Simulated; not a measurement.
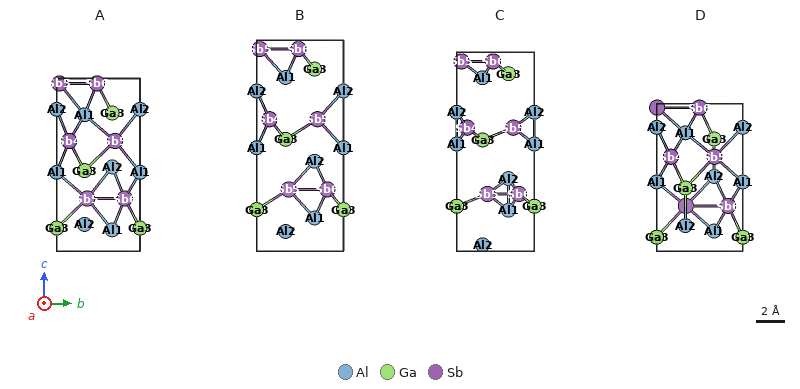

4 geometries from one relaxation of solid Al2GaSb3 (a generated structure, set up in R3m) (coarse preliminary run), in shuffled order. A ball-and-stick model of the conventional cell (3 times the calculation's cell), seen along the a axis. Lengths and directions refer to the drawn axes.

Computed with an electronic-structure code, DFT PBE, scalar-relativistic, plane waves, PAW. Settings: plane-wave cutoff 420 eV; k-point mesh 3 × 3 × 3; occupations gaussian; smearing width 0.1 eV; no spin polarisation; cell and atoms relaxed; force threshold 0.04 eV/Å; at most 70 steps.

Q: Order the frames from highest to lowest energy.

A: C, B, A, D. They are steps 0, 5, 10, 20, at +5861 meV per atom, +380 meV per atom, +105 meV per atom relative to the last. Al2 moves most relative to the cell: 1.50 Å along +c. By element the largest moves are Al 1.50 Å, Ga 1.39 Å, Sb 0.41 Å. Cell: a = b 6.444 → 7.144 Å (+10.9 %), c 14.293 → 10.591 Å (−25.9 %). Volume −8.9 %. Some distances before and after: Al2–Ga3 7.536 → 2.696 Å, Al1–Al2 2.282 → 3.924 Å, Al1–Sb4 4.217 → 2.710 Å, Al2–Sb4 1.876 → 2.931 Å. New near contacts form: Al1–Sb4 (4.22 → 2.71 Å), Al1–Sb5 (4.22 → 2.71 Å), Al1–Sb6 (4.22 → 2.71 Å), Al2–Ga3 (7.54 → 2.70 Å). Near contacts open: Al1–Al2 (2.28 → 3.92 Å). Bond angles that change, for instance: Sb4–Ga3–Sb5 107.1° → 72.3°, Al1–Sb4–Ga3 120.4° → 91.2°, Sb4–Al2–Sb5 88.6° → 73.7°. The space group stays R3m (No. 160). Over 17 accepted moves (20 points after the start) the energy falls by 5861 meV per atom. Largest force component: 36 eV/Å at the start, 0.0094 eV/Å at the end. The pressure goes from 82.66 to 0.11 GPa. The line search rejected the trial steps at points 13, 16 of the run, counted from 0. The SCF was repeated once at an unchanged geometry on a basis and grid sized afresh for the cell, which shifted the energy by 1.5 meV per atom at most. The run took 93 s on 1 thread of Arm Neoverse V2, with other jobs on the host, peak memory 0.41 GiB.
